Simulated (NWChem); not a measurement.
Energy and gradient calculation of SiCl4

The run: energy and gradient calculation of SiCl4, SMILES Cl[Si](Cl)(Cl)Cl. Method and program: HF/3-21G, RHF (NWChem 7.3.0).

The geometry comes from this level: PBE0-D4/def2-TZVP.

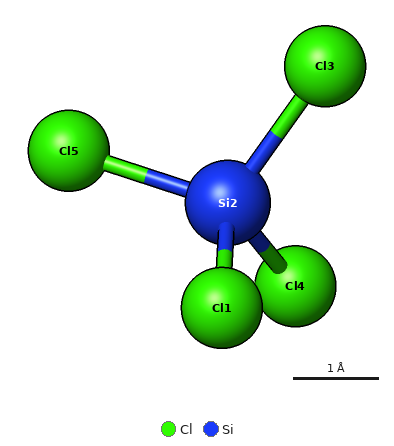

*The structure (ball-and-stick view, seen at a tilt; atoms are numbered from 1 in the order of the input).*

Input
```
start cl4si
memory total 2200 mb
geometry units angstrom noautosym nocenter noautoz
   Cl    -0.962600    -0.087600     1.762300
   Si     0.010000    -0.014700    -0.008300
   Cl     1.655400    -1.185900     0.078100
   Cl    -1.212100    -0.676900    -1.476100
   Cl     0.559300     1.891400    -0.397500
end
basis spherical bse
   * library 3-21G
end
scf
   thresh 1e-08
   maxiter 80
   noprint "final vectors analysis"
end
task scf gradient
```

Run on 1 thread of Intel Xeon @ 2.90GHz (Ice Lake), 16 GiB of memory available, shared host.

Command:
```bash
nwchem cl4si.nw > cl4si.out
```

Output
```
Northwest Computational Chemistry Package (NWChem) 7.3.0
             --------------------------------------------------------

           Job information
           ---------------

    nwchem branch   = 7.3.0
    use scalapack   = T
    input           = cl4si.nw
    prefix          = cl4si.
    data base       = ./cl4si.db
    status          = startup
    nproc           =        1

           Memory information
           ------------------

    heap     =     72089596 doubles =      550.0 Mbytes
    stack    =     72089601 doubles =      550.0 Mbytes
    global   =    144179200 doubles =     1100.0 Mbytes (distinct from heap & stack)
    total    =    288358397 doubles =     2200.0 Mbytes
    verify   = yes
    hardfail = no

           Directory information
           ---------------------

  0 permanent = .
  0 scratch   = .

                                NWChem Input Module
                                -------------------

 Scaling coordinates for geometry "geometry" by  1.889725989
 (inverse scale =  0.529177249)

                             Geometry "geometry" -> ""
                             -------------------------

 Output coordinates in angstroms (scale by  1.889725989 to convert to a.u.)

  No.       Tag          Charge          X              Y              Z
 ---- ---------------- ---------- -------------- -------------- --------------
    1 Cl                  17.0000    -0.96260000    -0.08760000     1.76230000
    2 Si                  14.0000     0.01000000    -0.01470000    -0.00830000
    3 Cl                  17.0000     1.65540000    -1.18590000     0.07810000
    4 Cl                  17.0000    -1.21210000    -0.67690000    -1.47610000
    5 Cl                  17.0000     0.55930000     1.89140000    -0.39750000

      Atomic Mass
      -----------

      Cl                34.968850
      Si                27.976930

 Effective nuclear repulsion energy (a.u.)     527.1780155443

            Nuclear Dipole moment (a.u.)
            ----------------------------
        X                 Y               Z
 ---------------- ---------------- ----------------
     1.5495753106    -2.2843007750    -1.2861475078

            XYZ format geometry
            -------------------
     5
 geometry
 Cl                   -0.96260000    -0.08760000     1.76230000
 Si                    0.01000000    -0.01470000    -0.00830000
 Cl                    1.65540000    -1.18590000     0.07810000
 Cl                   -1.21210000    -0.67690000    -1.47610000
 Cl                    0.55930000     1.89140000    -0.39750000

 ==============================================================================
                                internuclear distances
 ------------------------------------------------------------------------------
       center one      |      center two      | atomic units |  angstroms
 ------------------------------------------------------------------------------
    2 Si               |   1 Cl               |     3.82000  |     2.02146
    3 Cl               |   2 Si               |     3.82011  |     2.02151
    4 Cl               |   2 Si               |     3.82009  |     2.02150
    5 Cl               |   2 Si               |     3.82006  |     2.02149
 ------------------------------------------------------------------------------
                         number of included internuclear distances:          4
 ==============================================================================

 ==============================================================================
                                 internuclear angles
 ------------------------------------------------------------------------------
        center 1       |       center 2       |       center 3       |  degrees
 ------------------------------------------------------------------------------
    1 Cl               |   2 Si               |   3 Cl               |   109.47
    1 Cl               |   2 Si               |   4 Cl               |   109.47
    1 Cl               |   2 Si               |   5 Cl               |   109.47
    3 Cl               |   2 Si               |   4 Cl               |   109.47
    3 Cl               |   2 Si               |   5 Cl               |   109.47
    4 Cl               |   2 Si               |   5 Cl               |   109.47
 ------------------------------------------------------------------------------
                            number of included internuclear angles:          6
 ==============================================================================

 Summary of "ao basis" -> "" (spherical)
 ------------------------------------------------------------------------------
       Tag                 Description            Shells   Functions and Types
 ---------------- ------------------------------  ------  ---------------------
 *                           3-21G                    on all atoms

                      Basis "ao basis" -> "ao basis" (spherical)
                      -----
  [basis functions not shown]

 Summary of "ao basis" -> "ao basis" (spherical)
 ------------------------------------------------------------------------------
       Tag                 Description            Shells   Functions and Types
 ---------------- ------------------------------  ------  ---------------------
 Cl                          3-21G                   7       13   4s3p
 Si                          3-21G                   7       13   4s3p

                                 NWChem SCF Module
                                 -----------------

  ao basis        = "ao basis"
  functions       =    65
  atoms           =     5
  closed shells   =    41
  open shells     =     0
  charge          =   0.00
  wavefunction    = RHF
  input vectors   = atomic
  output vectors  = ./cl4si.movecs
  use symmetry    = F
  symmetry adapt  = F

 Summary of "ao basis" -> "ao basis" (spherical)
 ------------------------------------------------------------------------------
       Tag                 Description            Shells   Functions and Types
 ---------------- ------------------------------  ------  ---------------------
 Cl                          3-21G                   7       13   4s3p
 Si                          3-21G                   7       13   4s3p

 Forming initial guess at       0.0s

      Superposition of Atomic Density Guess
      -------------------------------------

 Sum of atomic energies:       -2116.47024213

      Non-variational initial energy
      ------------------------------

 Total energy =   -2117.828869
 1-e energy   =   -3982.134653
 2-e energy   =    1337.127769
 HOMO         =      -0.426272
 LUMO         =       0.054467

 Starting SCF solution at       0.1s

 ----------------------------------------------
         Quadratically convergent ROHF

 Convergence threshold     :          1.000E-08
 Maximum no. of iterations :           80
 Final Fock-matrix accuracy:          1.000E-10
 ----------------------------------------------

              iter       energy          gnorm     gmax       time
             ----- ------------------- --------- --------- --------
                 1    -2116.6329253504  9.29D-01  2.93D-01      0.3
                 2    -2116.7219819331  1.32D-01  4.45D-02      0.7
                 3    -2116.7240549200  6.83D-03  2.60D-03      1.1
                 4    -2116.7240632489  1.19D-05  3.32D-06      1.8
                 5    -2116.7240632489  5.02D-10  2.86D-10      2.9

       Final RHF  results
       ------------------

         Total SCF energy =  -2116.724063248906
      One-electron energy =  -3978.426134766094
      Two-electron energy =   1334.524055972891
 Nuclear repulsion energy =    527.178015544298

        Time for solution =      2.7s

             Final eigenvalues
             -----------------

              1
    1 -104.1602
    2 -104.1600
    3 -104.1600
    4 -104.1600
    5  -68.5147
    6  -10.5575
    7  -10.5565
    8  -10.5565
    9  -10.5565
   10   -8.0199
   11   -8.0198
   12   -8.0198
   13   -8.0196
   14   -8.0153
   15   -8.0153
   16   -8.0153
   17   -8.0153
   18   -8.0153
   19   -8.0153
   20   -8.0150
   21   -8.0150
   22   -6.3262
   23   -4.4214
   24   -4.4214
   25   -4.4214
   26   -1.2338
   27   -1.1611
   28   -1.1611
   29   -1.1610
   30   -0.7566
   31   -0.6280
   32   -0.6280
   33   -0.6280
   34   -0.5446
   35   -0.5446
   36   -0.5202
   37   -0.5202
   38   -0.5201
   39   -0.5029
   40   -0.5029
   41   -0.5029
   42    0.0769
   43    0.1365
   44    0.1366
   45    0.1366
   46    0.3594
   47    0.4226
   48    0.4226
   49    0.4226
   50    0.7036
   51    0.7036

 center of mass
 --------------
 x =   0.01889726 y =  -0.02785771 z =  -0.01568473

 moments of inertia (a.u.)
 ------------------
        1360.792973163957          -0.013163180453          -0.010966611397
          -0.013163180453        1360.768113888058           0.018154474663
          -0.010966611397           0.018154474663        1360.811457311293

  Mulliken analysis of the total density
  --------------------------------------

    Atom       Charge   Shell Charges
 -----------   ------   -------------------------------------------------------
    1 Cl  17    17.32   2.00  1.96  5.91  1.12  3.05  0.95  2.34
    2 Si  14    12.73   2.00  1.97  5.87  0.82  1.63  0.13  0.31
    3 Cl  17    17.32   2.00  1.96  5.91  1.12  3.05  0.95  2.34
    4 Cl  17    17.32   2.00  1.96  5.91  1.12  3.05  0.95  2.34
    5 Cl  17    17.32   2.00  1.96  5.91  1.12  3.05  0.95  2.34

       Multipole analysis of the density wrt the origin
       ------------------------------------------------

     L   x y z        total         open         nuclear
     -   - - -        -----         ----         -------
     0   0 0 0     -0.000000      0.000000     82.000000

     1   1 0 0     -0.000021      0.000000      1.549575
     1   0 1 0      0.000178      0.000000     -2.284301
     1   0 0 1      0.000029      0.000000     -1.286148

     2   2 0 0    -51.743996      0.000000    330.800414
     2   1 1 0      0.000038      0.000000     -0.036768
     2   1 0 1     -0.000141      0.000000     -0.018973
     2   0 2 0    -51.743928      0.000000    330.846851
     2   0 1 1      0.000044      0.000000      0.027003
     2   0 0 2    -51.743775      0.000000    330.782318

                              NWChem Gradients Module
                              -----------------------

  wavefunction    =   RHF

                         RHF ENERGY GRADIENTS

    atom               coordinates                        gradient
                 x          y          z           x          y          z
   1 Cl     -1.819050  -0.165540   3.330264    0.022720   0.001698  -0.041361
   2 Si      0.018897  -0.027779  -0.015685   -0.000012   0.000010   0.000016
   3 Cl      3.128252  -2.241026   0.147588   -0.038414   0.027339  -0.002014
   4 Cl     -2.290537  -1.279156  -2.789425    0.028532   0.015458   0.034272
   5 Cl      1.056924   3.574228  -0.751166   -0.012825  -0.044505   0.009087

                 ----------------------------------------
                 |  Time  |  1-e(secs)   |  2-e(secs)   |
                 ----------------------------------------
                 |  CPU   |       0.00   |       0.55   |
                 ----------------------------------------
                 |  WALL  |       0.00   |       0.55   |
                 ----------------------------------------

 Task  times  cpu:        3.4s     wall:        3.4s
 Total times  cpu:        3.4s     wall:        3.4s
```

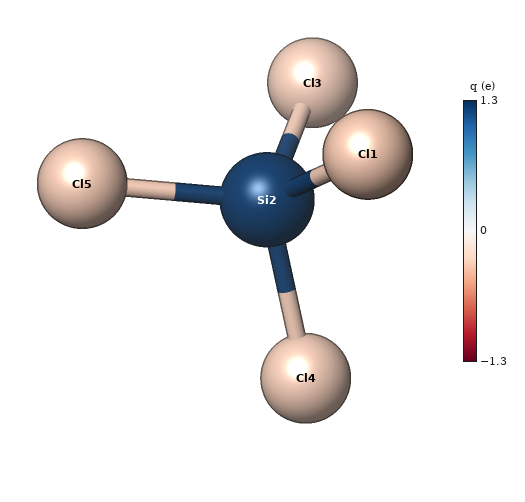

*Mulliken charges, as the colour of each atom (ball-and-stick view, seen at a tilt; atoms are numbered from 1 in the order of the input).*

By element: Cl −0.32 and Si +1.27 e.

Summary

- outcome: converged
- total energy: −2116.724063 hartree
- basis functions: 65
- largest force: 2.428 eV/Å
- dipole moment: 0.00 D
- wall time: 3.9 s
- peak memory: 0.1 GiB
